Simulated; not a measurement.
# BO radical: energies up the ladder

Wanted for BO radical: energies up the ladder. Spin multiplicity 2.

Computed with an electronic-structure code (the levels named in each step, unless a step's input says otherwise).

## 1. The system as given

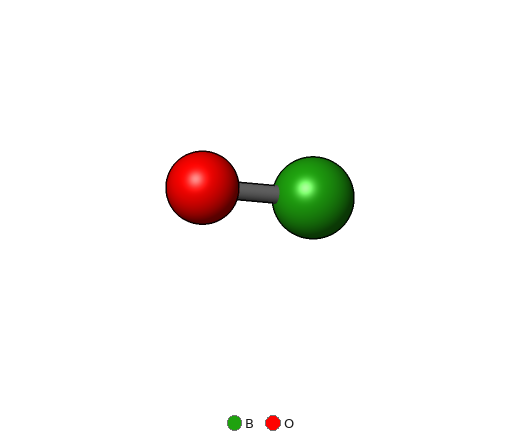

Start, viewed from a chosen angle; boron green, oxygen red.

As a file:

```xyz
2

B     0.0000    0.0000    0.0000
O     0.0000    0.0000    1.2634
```

## 2. A rough first relaxation, PBE-D4/def2-SVPD

input.yaml

```yaml
crystal:
  periodic: [false, false, false]
  atoms:
    - { symbol: B, position_ang: [0.0, 0.0, 0.0] }
    - { symbol: O, position_ang: [0.0, 0.0, 1.26342] }
magnetization:
  spin_polarized: true
  initial_magnetization: 1
basis:
  gaussian: { orbitals: def2-SVPD }
hamiltonian:
  xc: pbe
  dispersion: d4
relax:
  f_tol: 0.03
  max_steps: 200
```

Run with:

```console
dft run input.yaml --threads 2 --pin off --max-ram 5120MiB --backend cpu --events-out ev --progress --plain --runs-dir out
```

Log:

```text
Warning: RAYON_NUM_THREADS=2 ignored (pool sized by the plan → 2); use --threads N
The last accepted step is kept in <dir> (removed where the run ends without a failure and the disk answers)
Engine: dft, x86_64-unknown-linux-gnu
Functional definition: PBE
  parameter kappa = 0.804
  parameter beta = 0.06672455060314922
  exchange = pbe_x(kappa = kappa, mu = beta*pi^2/3)
  correlation = pbe_c(beta = beta)
344 factors; their error is unknown
mean field evaluation 1: about -2709.0178 eV, gradient 4.5e1 eV
mean field evaluation 2: about -2590.3636 eV, gradient 1.4e2 eV
mean field evaluation 4: about -2716.6188 eV, gradient 4.5e0 eV
mean field evaluation 8: about -2716.7133 eV, gradient 3.2e-2 eV
mean field evaluation 16: about -2716.7133 eV, gradient 4.2e-6 eV
mean field -2716.71328763 eV, -99.8373718659 hartree, gradient 4.2e-6 eV, S^2 0.761044; 0 other end points of the search recorded, 0 dependent functions left out
the calculation of the forces begins
reference -2716.71331894 eV, -99.8373730166 hartree; 7, 6 occupied and 36, 37 virtual orbitals, 344 factors
relax step   1: F+E_penalty+E_count = -2716.72650336 eV  Δ(F+E_penalty+E_count) = +0.000e0 eV  max|allowed force component| = 3.331e0 eV/Å  Δτ_max = 0.0000 Å  (29 SCF iters, accepted)
these checks for a lower state are left out or cut short: starts, cluster_reference, orbital_swaps, neighbouring_geometries, increment
344 factors; their error is unknown
mean field -2716.79166453 eV, -99.8402521638 hartree, gradient 1.6e-5 eV, S^2 0.760132; 0 other end points of the search recorded, 0 dependent functions left out
the calculation of the forces begins
reference -2716.79169586 eV, -99.8402533151 hartree; 7, 6 occupied and 36, 37 virtual orbitals, 344 factors
relax step   2: F+E_penalty+E_count = -2716.80488531 eV  Δ(F+E_penalty+E_count) = -7.838e-2 eV  max|allowed force component| = 7.501e-1 eV/Å  Δτ_max = 0.0187 Å  (31 SCF iters, accepted)
these checks for a lower state are left out or cut short: starts, cluster_reference, orbital_swaps, neighbouring_geometries, increment
344 factors; their error is unknown
mean field evaluation 32: about -2716.7951 eV, gradient 1.9e-5 eV
mean field -2716.79514940 eV, -99.8403802307 hartree, gradient 1.9e-5 eV, S^2 0.759886; 0 other end points of the search recorded, 0 dependent functions left out
the calculation of the forces begins
reference -2716.79518073 eV, -99.8403813819 hartree; 7, 6 occupied and 36, 37 virtual orbitals, 344 factors
relax step   3: F+E_penalty+E_count = -2716.80837154 eV  Δ(F+E_penalty+E_count) = -3.486e-3 eV  max|allowed force component| = 8.832e-2 eV/Å  Δτ_max = 0.0052 Å  (29 SCF iters, accepted)
these checks for a lower state are left out or cut short: starts, cluster_reference, orbital_swaps, neighbouring_geometries, increment
344 factors; their error is unknown
mean field -2716.79519633 eV, -99.8403819554 hartree, gradient 6.2e-5 eV, S^2 0.759911; 0 other end points of the search recorded, 0 dependent functions left out
the calculation of the forces begins
reference -2716.79522766 eV, -99.8403831066 hartree; 7, 6 occupied and 36, 37 virtual orbitals, 344 factors
relax step   4: F+E_penalty+E_count = -2716.80841833 eV  Δ(F+E_penalty+E_count) = -4.679e-5 eV  max|allowed force component| = 1.629e-3 eV/Å  Δτ_max = 0.0005 Å  (21 SCF iters, accepted)
344 factors; their error is unknown
mean field -2716.79519633 eV, -99.8403819554 hartree, gradient 6.2e-5 eV, S^2 0.759911; 1 other end points of the search recorded, 0 dependent functions left out
the calculation of the forces begins
reference -2716.79522766 eV, -99.8403831066 hartree; 7, 6 occupied and 36, 37 virtual orbitals, 344 factors
Total energy: -2716.80844966 eV, -99.8408690059 hartree
Atom 0 at    -0.000000    -0.000000     0.023362 Å, force     0.000000    -0.000000     0.001629 eV/Å
Atom 1 at     0.000000     0.000000     1.240058 Å, force    -0.000000     0.000000    -0.001629 eV/Å
Dipole moment:    -0.000000     0.000000    -0.469159 e Å
```

Wall time 2.4 s (2 threads of AMD EPYC (Zen 3), shared host); peak memory 0.1 GiB.

The steps of the relaxation:

| step | E - E(step 1) (eV) | largest force component (eV/Å) |
| --- | --- | --- |
| 1 | 0.0000 | 3.3306 |
| 2 | -0.0784 | 0.7501 |
| 3 | -0.0819 | 0.0883 |
| 4 | -0.0819 | 0.0016 |

Step 1 is the start.

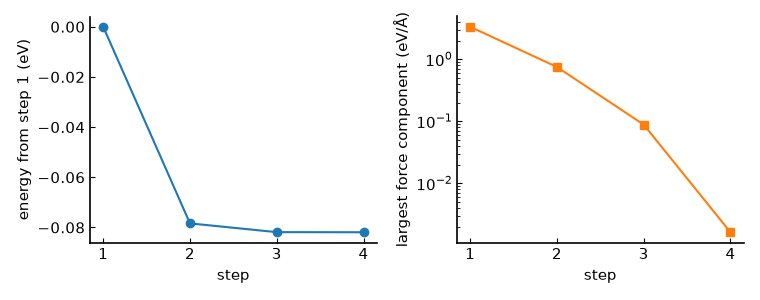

Energy and largest force along the relaxation.

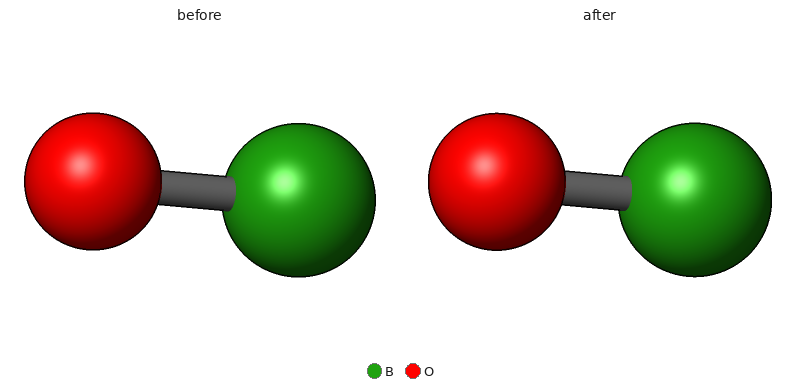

The structure before (left) and after (right) the relaxation, drawn at the same scale. The change is too small to see at this scale.

Before: Bond lengths: B1–O2 1.263 Å.

After: Bond lengths: B1–O2 1.217 Å.

## 3. Relaxation, PBE0-D4/def2-TZVPPD

input.yaml

```yaml
crystal:
  periodic: [false, false, false]
  atoms:
    - { symbol: B, position_ang: [0.0, 0.0, 0.02336188] }
    - { symbol: O, position_ang: [0.0, 0.0, 1.24005812] }
magnetization:
  spin_polarized: true
  initial_magnetization: 1
basis:
  gaussian: { orbitals: def2-TZVPPD.json }
hamiltonian:
  xc: pbe0
  dispersion: d4
relax:
  f_tol: 0.002
  max_steps: 150
```

Run with:

```console
dft run input.yaml --threads 2 --pin off --max-ram 5120MiB --backend cpu --events-out ev --progress --plain --runs-dir out
```

Log:

```text
Warning: RAYON_NUM_THREADS=2 ignored (pool sized by the plan → 2); use --threads N
The last accepted step is kept in <dir> (removed where the run ends without a failure and the disk answers)
Engine: dft, x86_64-unknown-linux-gnu
Functional definition: PBE0
  parameter a = 0.25
  parameter kappa = 0.804
  parameter beta = 0.06672455060314922
  exchange = (1 - a)*pbe_x(kappa = kappa, mu = beta*pi^2/3) + a*exact_x
  correlation = pbe_c(beta = beta)
349 factors; their error is unknown
mean field evaluation 1: about -2713.5046 eV, gradient 4.2e1 eV
mean field evaluation 2: about -2657.8161 eV, gradient 1.2e2 eV
mean field evaluation 4: about -2719.6815 eV, gradient 2.0e0 eV
mean field evaluation 8: about -2719.7125 eV, gradient 9.4e-2 eV
mean field evaluation 16: about -2719.7127 eV, gradient 1.4e-5 eV
mean field -2719.71271277 eV, -99.9475987070 hartree, gradient 1.4e-5 eV, S^2 0.762713; 0 other end points of the search recorded, 0 dependent functions left out
the calculation of the forces begins
reference -2719.71274422 eV, -99.9475998627 hartree; 7, 6 occupied and 70, 71 virtual orbitals, 349 factors
relax step   1: F+E_penalty+E_count = -2719.72347128 eV  Δ(F+E_penalty+E_count) = +0.000e0 eV  max|allowed force component| = 1.356e0 eV/Å  Δτ_max = 0.0000 Å  (30 SCF iters, accepted)
these checks for a lower state are left out or cut short: starts, cluster_reference, orbital_swaps, neighbouring_geometries, increment
349 factors; their error is unknown
mean field -2719.72343920 eV, -99.9479928959 hartree, gradient 1.2e-5 eV, S^2 0.762241; 0 other end points of the search recorded, 0 dependent functions left out
the calculation of the forces begins
reference -2719.72347054 eV, -99.9479940475 hartree; 7, 6 occupied and 70, 71 virtual orbitals, 349 factors
relax step   2: F+E_penalty+E_count = -2719.73419893 eV  Δ(F+E_penalty+E_count) = -1.073e-2 eV  max|allowed force component| = 2.095e-1 eV/Å  Δτ_max = 0.0068 Å  (32 SCF iters, accepted)
these checks for a lower state are left out or cut short: starts, cluster_reference, orbital_swaps, neighbouring_geometries, increment
349 factors; their error is unknown
mean field evaluation 32: about -2719.7237 eV, gradient 2.5e-5 eV
mean field -2719.72368608 eV, -99.9480019686 hartree, gradient 2.5e-5 eV, S^2 0.762158; 0 other end points of the search recorded, 0 dependent functions left out
the calculation of the forces begins
reference -2719.72371740 eV, -99.9480031194 hartree; 7, 6 occupied and 70, 71 virtual orbitals, 349 factors
relax step   3: F+E_penalty+E_count = -2719.73444603 eV  Δ(F+E_penalty+E_count) = -2.471e-4 eV  max|allowed force component| = 7.425e-3 eV/Å  Δτ_max = 0.0012 Å  (32 SCF iters, accepted)
these checks for a lower state are left out or cut short: starts, cluster_reference, orbital_swaps, neighbouring_geometries, increment
349 factors; their error is unknown
mean field -2719.72368640 eV, -99.9480019802 hartree, gradient 4.7e-6 eV, S^2 0.762160; 0 other end points of the search recorded, 0 dependent functions left out
the calculation of the forces begins
reference -2719.72371771 eV, -99.9480031310 hartree; 7, 6 occupied and 70, 71 virtual orbitals, 349 factors
relax step   4: F+E_penalty+E_count = -2719.73444634 eV  Δ(F+E_penalty+E_count) = -3.079e-7 eV  max|allowed force component| = 3.013e-5 eV/Å  Δτ_max = 0.0000 Å  (22 SCF iters, accepted)
349 factors; their error is unknown
mean field -2719.72368640 eV, -99.9480019802 hartree, gradient 7.0e-6 eV, S^2 0.762160; 1 other end points of the search recorded, 0 dependent functions left out
the calculation of the forces begins
reference -2719.72371771 eV, -99.9480031310 hartree; 7, 6 occupied and 70, 71 virtual orbitals, 349 factors
Total energy: -2719.73447765 eV, -99.9483985515 hartree
Atom 0 at    -0.000000    -0.000000     0.031322 Å, force    -0.000000     0.000000     0.000030 eV/Å
Atom 1 at     0.000000     0.000000     1.232098 Å, force     0.000000    -0.000000    -0.000030 eV/Å
Dipole moment:    -0.000000    -0.000000    -0.498691 e Å
```

Run time: 4.3 s. Hardware: 2 threads of AMD EPYC (Zen 3), shared host; peak memory 0.12 GiB.

The steps of the relaxation:

| step | E - E(step 1) (eV) | largest force component (eV/Å) |
| --- | --- | --- |
| 1 | 0.0000 | 1.3555 |
| 2 | -0.0107 | 0.2095 |
| 3 | -0.0110 | 0.0074 |
| 4 | -0.0110 | 0.0000 |

Step 1 is the start.

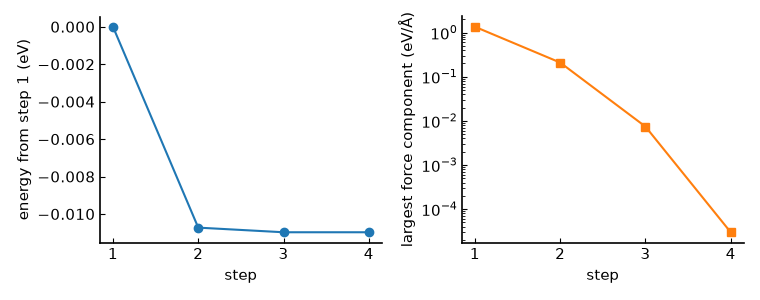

Energy and largest force along the relaxation.

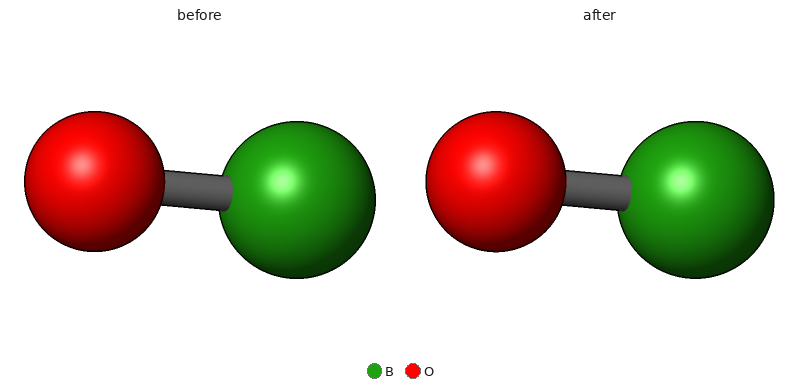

The structure before (left) and after (right) the relaxation, drawn at the same scale. The change is too small to see at this scale.

Before: Bond lengths: B1–O2 1.217 Å.

After: Bond lengths: B1–O2 1.201 Å.

## 4. Frequencies, PBE0-D4/def2-TZVPPD

input.yaml

```yaml
crystal:
  periodic: [false, false, false]
  atoms:
    - { symbol: B, position_ang: [0.0, 0.0, 0.03132175] }
    - { symbol: O, position_ang: [0.0, 0.0, 1.23209825] }
magnetization:
  spin_polarized: true
  initial_magnetization: 1
basis:
  gaussian: { orbitals: def2-TZVPPD.json }
hamiltonian:
  xc: pbe0
  dispersion: d4
phonons: {}
```

Run with:

```console
dft run input.yaml --threads 2 --pin off --max-ram 5120MiB --backend cpu --events-out ev --progress --plain --runs-dir out
```

Log:

```text
Warning: RAYON_NUM_THREADS=2 ignored (pool sized by the plan → 2); use --threads N
Engine: dft, x86_64-unknown-linux-gnu
Functional definition: PBE0
  parameter a = 0.25
  parameter kappa = 0.804
  parameter beta = 0.06672455060314922
  exchange = (1 - a)*pbe_x(kappa = kappa, mu = beta*pi^2/3) + a*exact_x
  correlation = pbe_c(beta = beta)
349 factors; their error is unknown
mean field evaluation 1: about -2713.5424 eV, gradient 4.2e1 eV
mean field evaluation 2: about -2660.7237 eV, gradient 1.1e2 eV
mean field evaluation 4: about -2719.6926 eV, gradient 2.0e0 eV
mean field evaluation 8: about -2719.7235 eV, gradient 9.1e-2 eV
mean field evaluation 16: about -2719.7237 eV, gradient 1.1e-5 eV
mean field -2719.72368640 eV, -99.9480019802 hartree, gradient 1.1e-5 eV, S^2 0.762160; 0 other end points of the search recorded, 0 dependent functions left out
the calculation of the forces begins
reference -2719.72371771 eV, -99.9480031310 hartree; 7, 6 occupied and 70, 71 virtual orbitals, 349 factors
these checks for a lower state are left out or cut short: stability, starts, cluster_reference, orbital_swaps, neighbouring_geometries, increment
349 factors; their error is unknown
mean field -2719.72368640 eV, -99.9480019802 hartree, gradient 4.8e-7 eV, S^2 0.762161; 0 other end points of the search recorded, 0 dependent functions left out
the calculation of the forces begins
reference -2719.72371771 eV, -99.9480031310 hartree; 7, 6 occupied and 70, 71 virtual orbitals, 349 factors
these checks for a lower state are left out or cut short: stability, starts, cluster_reference, orbital_swaps, neighbouring_geometries, increment
349 factors; their error is unknown
mean field evaluation 32: about -2719.7237 eV, gradient 4.8e-7 eV
mean field -2719.72368640 eV, -99.9480019802 hartree, gradient 4.8e-7 eV, S^2 0.762161; 0 other end points of the search recorded, 0 dependent functions left out
the calculation of the forces begins
reference -2719.72371771 eV, -99.9480031310 hartree; 7, 6 occupied and 70, 71 virtual orbitals, 349 factors
these checks for a lower state are left out or cut short: stability, starts, cluster_reference, orbital_swaps, neighbouring_geometries, increment
349 factors; their error is unknown
mean field -2719.72368640 eV, -99.9480019802 hartree, gradient 4.8e-7 eV, S^2 0.762161; 0 other end points of the search recorded, 0 dependent functions left out
the calculation of the forces begins
reference -2719.72371771 eV, -99.9480031310 hartree; 7, 6 occupied and 70, 71 virtual orbitals, 349 factors
these checks for a lower state are left out or cut short: stability, starts, cluster_reference, orbital_swaps, neighbouring_geometries, increment
349 factors; their error is unknown
mean field -2719.72368640 eV, -99.9480019802 hartree, gradient 4.8e-7 eV, S^2 0.762161; 0 other end points of the search recorded, 0 dependent functions left out
the calculation of the forces begins
reference -2719.72371771 eV, -99.9480031310 hartree; 7, 6 occupied and 70, 71 virtual orbitals, 349 factors
these checks for a lower state are left out or cut short: stability, starts, cluster_reference, orbital_swaps, neighbouring_geometries, increment
349 factors; their error is unknown
mean field -2719.72340479 eV, -99.9479916313 hartree, gradient 4.8e-7 eV, S^2 0.762075; 0 other end points of the search recorded, 0 dependent functions left out
the calculation of the forces begins
reference -2719.72343609 eV, -99.9479927814 hartree; 7, 6 occupied and 70, 71 virtual orbitals, 349 factors
these checks for a lower state are left out or cut short: stability, starts, cluster_reference, orbital_swaps, neighbouring_geometries, increment
349 factors; their error is unknown
mean field evaluation 64: about -2719.7234 eV, gradient 4.8e-7 eV
mean field -2719.72340808 eV, -99.9479917522 hartree, gradient 4.8e-7 eV, S^2 0.762246; 0 other end points of the search recorded, 0 dependent functions left out
the calculation of the forces begins
reference -2719.72343942 eV, -99.9479929039 hartree; 7, 6 occupied and 70, 71 virtual orbitals, 349 factors
these checks for a lower state are left out or cut short: stability, starts, cluster_reference, orbital_swaps, neighbouring_geometries, increment
349 factors; their error is unknown
mean field -2719.72368640 eV, -99.9480019802 hartree, gradient 4.8e-7 eV, S^2 0.762161; 0 other end points of the search recorded, 0 dependent functions left out
the calculation of the forces begins
reference -2719.72371771 eV, -99.9480031310 hartree; 7, 6 occupied and 70, 71 virtual orbitals, 349 factors
these checks for a lower state are left out or cut short: stability, starts, cluster_reference, orbital_swaps, neighbouring_geometries, increment
349 factors; their error is unknown
mean field -2719.72368640 eV, -99.9480019802 hartree, gradient 4.8e-7 eV, S^2 0.762161; 0 other end points of the search recorded, 0 dependent functions left out
the calculation of the forces begins
reference -2719.72371771 eV, -99.9480031310 hartree; 7, 6 occupied and 70, 71 virtual orbitals, 349 factors
these checks for a lower state are left out or cut short: stability, starts, cluster_reference, orbital_swaps, neighbouring_geometries, increment
349 factors; their error is unknown
mean field -2719.72368640 eV, -99.9480019802 hartree, gradient 4.8e-7 eV, S^2 0.762161; 0 other end points of the search recorded, 0 dependent functions left out
the calculation of the forces begins
reference -2719.72371771 eV, -99.9480031310 hartree; 7, 6 occupied and 70, 71 virtual orbitals, 349 factors
these checks for a lower state are left out or cut short: stability, starts, cluster_reference, orbital_swaps, neighbouring_geometries, increment
349 factors; their error is unknown
mean field evaluation 96: about -2719.7237 eV, gradient 4.8e-7 eV
mean field -2719.72368640 eV, -99.9480019802 hartree, gradient 4.8e-7 eV, S^2 0.762161; 0 other end points of the search recorded, 0 dependent functions left out
the calculation of the forces begins
reference -2719.72371771 eV, -99.9480031310 hartree; 7, 6 occupied and 70, 71 virtual orbitals, 349 factors
these checks for a lower state are left out or cut short: stability, starts, cluster_reference, orbital_swaps, neighbouring_geometries, increment
349 factors; their error is unknown
mean field -2719.72340808 eV, -99.9479917522 hartree, gradient 4.8e-7 eV, S^2 0.762246; 0 other end points of the search recorded, 0 dependent functions left out
the calculation of the forces begins
reference -2719.72343942 eV, -99.9479929039 hartree; 7, 6 occupied and 70, 71 virtual orbitals, 349 factors
these checks for a lower state are left out or cut short: stability, starts, cluster_reference, orbital_swaps, neighbouring_geometries, increment
349 factors; their error is unknown
mean field -2719.72340479 eV, -99.9479916313 hartree, gradient 4.8e-7 eV, S^2 0.762075; 0 other end points of the search recorded, 0 dependent functions left out
the calculation of the forces begins
reference -2719.72343609 eV, -99.9479927814 hartree; 7, 6 occupied and 70, 71 virtual orbitals, 349 factors
Total energy: -2719.73447765 eV, -99.9483985515 hartree
Atom 0 at     0.000000     0.000000     0.031322 Å, force    -0.000000    -0.000000     0.000031 eV/Å
Atom 1 at     0.000000     0.000000     1.232098 Å, force     0.000000     0.000000    -0.000031 eV/Å
Dipole moment:     0.000000    -0.000000    -0.498691 e Å
Vibrations: 1943.30 cm⁻¹, zero-point energy 0.120469 eV
```

Wall time 8.2 s (2 threads of AMD EPYC (Zen 3), shared host); peak memory 0.12 GiB.

Harmonic frequencies (cm⁻¹; negative: imaginary): 1943.

## 5. Single point, PBE-D4/def2-TZVPPD

Changes to input.yaml since step 4:

```diff
@@ -11,4 +11,3 @@
 hamiltonian:
-  xc: pbe0
+  xc: pbe
   dispersion: d4
-phonons: {}
```

Run with:

```console
dft run input.yaml --threads 2 --pin off --max-ram 5120MiB --backend cpu --events-out ev --progress --plain --runs-dir out
```

Log:

```text
Warning: RAYON_NUM_THREADS=2 ignored (pool sized by the plan → 2); use --threads N
Engine: dft, x86_64-unknown-linux-gnu
Functional definition: PBE
  parameter kappa = 0.804
  parameter beta = 0.06672455060314922
  exchange = pbe_x(kappa = kappa, mu = beta*pi^2/3)
  correlation = pbe_c(beta = beta)
349 factors; their error is unknown
mean field evaluation 1: about -2712.2257 eV, gradient 4.7e1 eV
mean field evaluation 2: about -2609.1889 eV, gradient 1.4e2 eV
mean field evaluation 4: about -2719.6587 eV, gradient 5.3e0 eV
mean field evaluation 8: about -2719.7775 eV, gradient 1.9e-2 eV
mean field -2719.77747634 eV, -99.9499787240 hartree, gradient 4.5e-5 eV, S^2 0.759522; 0 other end points of the search recorded, 0 dependent functions left out
reference -2719.77751735 eV, -99.9499802312 hartree; 7, 6 occupied and 70, 71 virtual orbitals, 349 factors
Total energy: -2719.79074137 eV, -99.9504662051 hartree
```

Run time: 0.9 s. Hardware: 2 threads of AMD EPYC (Zen 3), shared host; peak memory 0.1 GiB.

## 6. Single point, r2SCAN-D4/def2-TZVPPD

Changes to input.yaml since step 5:

```diff
@@ -11,3 +11,3 @@
 hamiltonian:
-  xc: pbe
+  xc: r2scan
   dispersion: d4
```

Run with:

```console
dft run input.yaml --threads 2 --pin off --max-ram 5120MiB --backend cpu --events-out ev --progress --plain --runs-dir out
```

Log:

```text
Warning: RAYON_NUM_THREADS=2 ignored (pool sized by the plan → 2); use --threads N
Engine: dft, x86_64-unknown-linux-gnu
Functional definition: r2SCAN
  parameter k0 = 0.174
  parameter k1 = 0.065
  parameter a1 = 4.9479
  exchange = r2scan_x(k0 = k0, k1 = k1, a1 = a1)
  correlation = r2scan_c
349 factors; their error is unknown
mean field evaluation 1: about -2714.7304 eV, gradient 4.5e1 eV
mean field evaluation 2: about -2630.5179 eV, gradient 1.3e2 eV
mean field evaluation 4: about -2721.5181 eV, gradient 3.6e0 eV
mean field evaluation 8: about -2721.5721 eV, gradient 5.0e-2 eV
mean field evaluation 16: about -2721.5706 eV, gradient 4.0e-5 eV
mean field -2721.57062479 eV, -100.0158757141 hartree, gradient 4.0e-5 eV, S^2 0.766413; 0 other end points of the search recorded, 0 dependent functions left out
reference -2721.57064308 eV, -100.0158763862 hartree; 7, 6 occupied and 70, 71 virtual orbitals, 349 factors
Total energy: -2721.57346958 eV, -100.0159802583 hartree
```

Wall time 1.7 s (2 threads of AMD EPYC (Zen 3), shared host); peak memory 0.12 GiB.

(Part 1 of 2 ends here.)
